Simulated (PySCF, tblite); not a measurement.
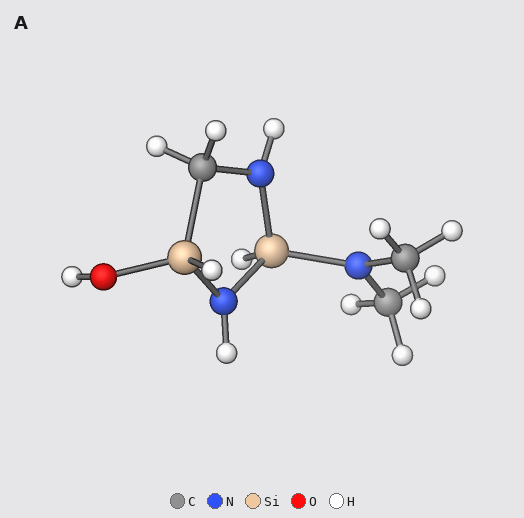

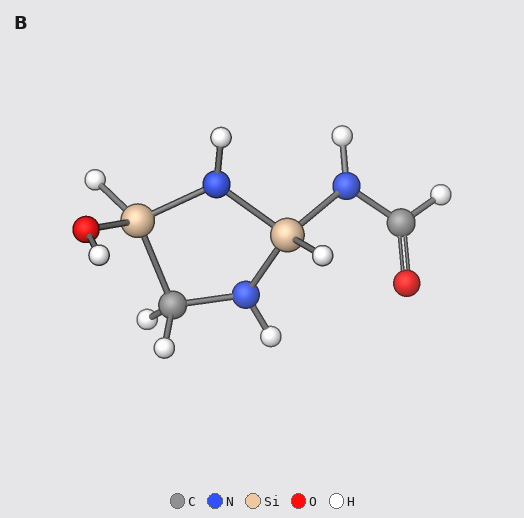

Two related species, optimised with GFN2-xTB; properties computed with PySCF 2.14.0. Both: charge 0, singlet.

Question: Identify both.

Answer: A is C3H13N3OSi2 (CN(C)[Si@@H]1NC[Si@@H](O)N1), B is C2H9N3O2Si2 (O=CN[Si@@H]1NC[Si@@H](O)N1).

Compare them. With PBE0/pcSseg-1: dipole moment (D), HOMO–LUMO gap (eV), HOMO energy (Kohn–Sham orbital) (eV).

```tsv
quantity	A	B
dipole moment (D)	1.51	2.05
HOMO–LUMO gap (eV)	7.50	7.10
HOMO energy (Kohn–Sham orbital) (eV)	−6.26	−6.75
```

Each is one conformer, and GFN2-xTB frequency runs at these geometries show minima.

The geometry is semi-empirical. Around Si such bond lengths and angles can be off by a tenth of an ångström or more and by several degrees, and values that hang on the shape move with them.

Time and hardware: 4 timed runs behind this (inputs of 18 to 22 atoms) took 1.4 to 88 s of wall time each, on one thread of Arm Neoverse N1. The hosts were shared, so the times are rough.
